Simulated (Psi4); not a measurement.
# BLYP/6-311+G(d,p) run of C3H3N (SMILES C=C=C=N)

What is the energy change on altering one bond length of C3H3N at BLYP/6-311+G**? 

Program for the calculation: Psi4 1.11.

1 further run of the same task is left out (set aside as unsound or not needed).

## (1) The molecule

C3H3N has 7 atoms, charge 0, and is taken as a singlet. As SMILES, `C=C=C=N`. The coordinates come from a PBE0-D4/def2-TZVP relaxation.

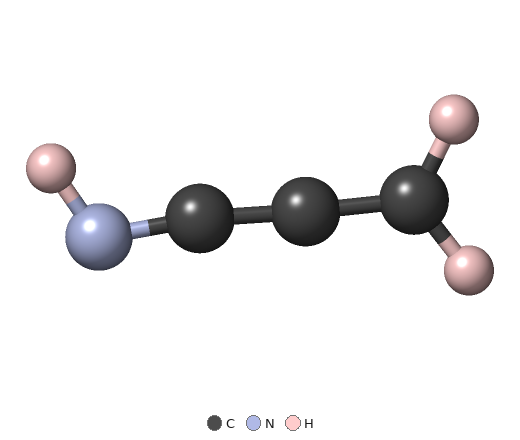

The structure, seen from a chosen angle (carbon dark grey, nitrogen light blue, hydrogen pink).

## (2) Energy and forces at BLYP/6-311+G(d,p)

File calc.in:

```
memory 1600 MB

molecule {
  0 1
  C     -0.970200     1.187600     0.151400
  C     -0.171400     0.177200    -0.082700
  C      0.618000    -0.803600    -0.258300
  N      1.342100    -1.751000    -0.567800
  H     -1.568900     1.635800    -0.638700
  H     -1.070400     1.622200     1.143700
  H      1.882100    -2.136400     0.206800
  units angstrom
  symmetry c1
  no_reorient
  no_com
}

set globals {
  puream               true
  e_convergence        1e-09
  d_convergence        1e-08
  scf_type             pk
  dft_radial_points    99
  dft_spherical_points 590
}

result, w = gradient('blyp/6-311+G**', return_wfn=True)
oeprop(w, 'DIPOLE', 'MULLIKEN_CHARGES', 'MAYER_INDICES')
print_variables()
```

On the command line:

```bash
$ psi4 -i calc.in -o calc.out -n 1
```

calc.out:

```text
[...]
  Running in c1 symmetry.
[...]
  Nuclear repulsion =   89.700366271119805
[...]
  Multiplicity = 1
[...]
  Nalpha       = 14
  Nbeta        = 14
[...]
    Number of basis functions: 106
[...]
   @RKS iter   1:  -170.27048922851861   -1.43213e-01   9.36111e-03 DIIS/ADIIS
[...]
   @RKS iter  13:  -170.77686143044966   -3.12639e-13   1.91165e-09 DIIS
[...]
    Orbital Energies [Eh]
    ---------------------
    Doubly Occupied:
       1A    -14.023757     2A     -9.965735     3A     -9.943146
       4A     -9.919818     5A     -0.849968     6A     -0.716747
       7A     -0.624274     8A     -0.497471     9A     -0.444723
      10A     -0.409852    11A     -0.347528    12A     -0.332000
      13A     -0.255215    14A     -0.199812
[...]
  @RKS Final Energy:  -170.77686143044966
   => Energetics <=
    Nuclear Repulsion Energy =             89.7003662711198047
    One-Electron Energy =                -406.4752220004558012
    Two-Electron Energy =                 170.1942278705015497
    DFT Exchange-Correlation Energy =     -24.1962335716152381
    Empirical Dispersion Energy =           0.0000000000000000
    VV10 Nonlocal Energy =                  0.0000000000000000
    Total Energy =                       -170.7768614304496566
[...]
  -Total Gradient:
     Atom            X                  Y                   Z
    ------   -----------------  -----------------  -----------------
       1        0.006563325265    -0.008250294668    -0.001830720908
       2       -0.002909265200     0.004002337032     0.001912764347
       3        0.008104029061    -0.010981834363    -0.004686904558
       4       -0.010754775539     0.016322169611     0.011592790020
       5        0.003266119140    -0.002901293501     0.002944924876
       6        0.001276526818    -0.002867414571    -0.004294214084
       7       -0.005545920773     0.004676386859    -0.005638306021
[...]
 Multipole Moments:
 ------------------------------------------------------------------------------------
     Multipole            Electronic (a.u.)      Nuclear  (a.u.)        Total (a.u.)
 ------------------------------------------------------------------------------------
 L = 1.  Multiply by 2.5417464519 to convert [e a0] to [Debye]
 Dipole X            :        -10.5296278           10.3857458           -0.1438820
 Dipole Y            :         15.0567411          -14.6797705            0.3769706
 Dipole Z            :          8.9685472           -8.3155508            0.6529964
 Magnitude           :                                                    0.7676022
[...]
  Mulliken Charges: (a.u.)
   Center  Symbol    Alpha    Beta     Spin     Total
       1     C     2.90440  2.90440  0.00000  0.19120
       2     C     1.98174  1.98174  0.00000  2.03651
       3     C     4.23655  4.23655  0.00000 -2.47311
       4     N     3.63541  3.63541  0.00000 -0.27082
       5     H     0.42577  0.42577  0.00000  0.14846
       6     H     0.42708  0.42708  0.00000  0.14584
       7     H     0.38904  0.38904  0.00000  0.22192
   Total alpha = 14.00000, Total beta = 14.00000, Total charge =  0.00000
  Mayer Bond Indices:
[...]
```

Run time: 31 s. Hardware: 1 thread of Intel Xeon Platinum 8375C at 2.90GHz (Ice Lake), shared host; peak memory 0.64 GiB.

## (3) The distorted shape at the same level

File c3h3n_ase.py:

```python
import numpy as np
from ase.calculators.psi4 import Psi4
from ase import Atoms

atoms = Atoms(['C', 'C', 'C', 'N', 'H', 'H', 'H'], positions=[
    [-0.940140, 1.057220, -0.146290],
    [-0.141340, 0.046820, -0.380390],
    [0.648060, -0.933980, -0.555990],
    [1.372160, -1.881380, -0.865490],
    [-1.538840, 1.505420, -0.936390],
    [-1.070400, 1.622200, 1.143700],
    [1.912160, -2.266780, -0.090890],
])
calc = Psi4(atoms=atoms, method='blyp', basis='6-311+G**', memory='1600MB', num_threads=1, charge=0, multiplicity=1, label='psi4-calc')
calc.psi4.set_options({'puream': True, 'e_convergence': 1e-09, 'd_convergence': 1e-08, 'scf_type': 'pk', 'dft_radial_points': 99, 'dft_spherical_points': 590})
atoms.calc = calc

forces = atoms.get_forces()
print(f'energy: {atoms.get_potential_energy():.6f} eV')
print('forces / eV A^-1')
print(np.round(forces, 5))
```

On the command line:

```bash
$ python c3h3n_ase.py
```

psi4-calc.dat:

```text
[...]
  Running in c1 symmetry.
[...]
  Nuclear repulsion =   88.695949337229138
[...]
  Multiplicity = 1
[...]
  Nalpha       = 14
  Nbeta        = 14
[...]
    Number of basis functions: 106
[...]
   @RKS iter   1:  -170.18534227396128   -1.19473e-01   9.64243e-03 DIIS/ADIIS
[...]
   @RKS iter  13:  -170.74421836885955   -5.30633e-11   9.67067e-09 DIIS
[...]
    Orbital Energies [Eh]
    ---------------------
    Doubly Occupied:
       1A    -14.028141     2A     -9.971682     3A     -9.967006
       4A     -9.922639     5A     -0.854268     6A     -0.715383
       7A     -0.620371     8A     -0.500585     9A     -0.437011
      10A     -0.374729    11A     -0.351123    12A     -0.331749
      13A     -0.256987    14A     -0.203451
[...]
  @RKS Final Energy:  -170.74421836885955
   => Energetics <=
    Nuclear Repulsion Energy =             88.6959493372291377
    One-Electron Energy =                -404.4542575158552609
    Two-Electron Energy =                 169.1186687469646586
    DFT Exchange-Correlation Energy =     -24.1045789371980952
    Empirical Dispersion Energy =           0.0000000000000000
    VV10 Nonlocal Energy =                  0.0000000000000000
    Total Energy =                       -170.7442183688595492
[...]
 Multipole Moments:
 ------------------------------------------------------------------------------------
     Multipole            Electronic (a.u.)      Nuclear  (a.u.)        Total (a.u.)
 ------------------------------------------------------------------------------------
 L = 1.  Multiply by 2.5417464519 to convert [e a0] to [Debye]
 Dipole X            :          1.2935032           -1.3627268           -0.0692235
 Dipole Y            :         -1.7989126            2.0542273            0.2553147
 Dipole Z            :         -0.8898943            1.4359225            0.5460281
 Magnitude           :                                                    0.6067324
[...]
  -Total Gradient:
     Atom            X                  Y                   Z
    ------   -----------------  -----------------  -----------------
       1        0.006600106154    -0.029215448658    -0.067263875681
       2        0.005368656826    -0.007549316586    -0.003895466310
       3        0.004338092404    -0.006326942255    -0.003927031700
       4       -0.008714817275     0.013444824394     0.010074078340
       5        0.004287813069    -0.006036887109    -0.003122764114
       6       -0.006160202272     0.030646269660     0.073284224762
       7       -0.005719699600     0.005037582097    -0.005149082842
[...]
```

Standard output:

```text
Memory set to   1.490 GiB by Python driver.
  Threads set to 1 by Python driver.

  Memory set to   1.490 GiB by Python driver.
  Threads set to 1 by Python driver.
energy: -4646.186837 eV
forces / eV A^-1
[[-0.33939  1.50232  3.45885]
 [-0.27607  0.3882   0.20031]
 [-0.22307  0.32534  0.20194]
 [ 0.44813 -0.69136 -0.51803]
 [-0.22049  0.31043  0.16058]
 [ 0.31677 -1.57589 -3.76843]
 [ 0.29412 -0.25904  0.26478]]
```

It took 29 s on 1 thread of Intel Xeon Platinum 8375C at 2.90GHz (Ice Lake), shared host; peak memory 0.65 GiB.

## (4) Outcome

Level: BLYP/6-311+G**.

```
                                                         quantity          value
                                        first shape: total energy  -170.77686 Eh
                                       first shape: dipole moment         1.95 D
                                         first shape: HOMO energy       -5.44 eV
                                         first shape: LUMO energy       -2.95 eV
                                       first shape: HOMO–LUMO gap        2.48 eV
                            first shape: largest force on an atom     1.169 eV/Å
                                    distorted shape: total energy  -170.74422 Eh
                                   distorted shape: dipole moment         1.54 D
                                     distorted shape: HOMO energy       -5.54 eV
                                     distorted shape: LUMO energy       -3.00 eV
                                   distorted shape: HOMO–LUMO gap        2.54 eV
                        distorted shape: largest force on an atom     4.097 eV/Å
energy change with the C1–H6 bond stretched from 1.088 to 1.414 Å       0.888 eV
```

In words: With the C1–H6 bond stretched from 1.088 to 1.414 Å the energy rises by 0.89 eV (20.5 kcal/mol). The first shape isn't relaxed at this level, so the change isn't measured from a minimum. The largest force (first shape) is 1.17 eV/Å: the shape isn't a stationary point for this species at this level. Mulliken charges (first shape) run from -2.47 on C3 to +2.04 on C2; in a basis this large or diffuse they mean little.
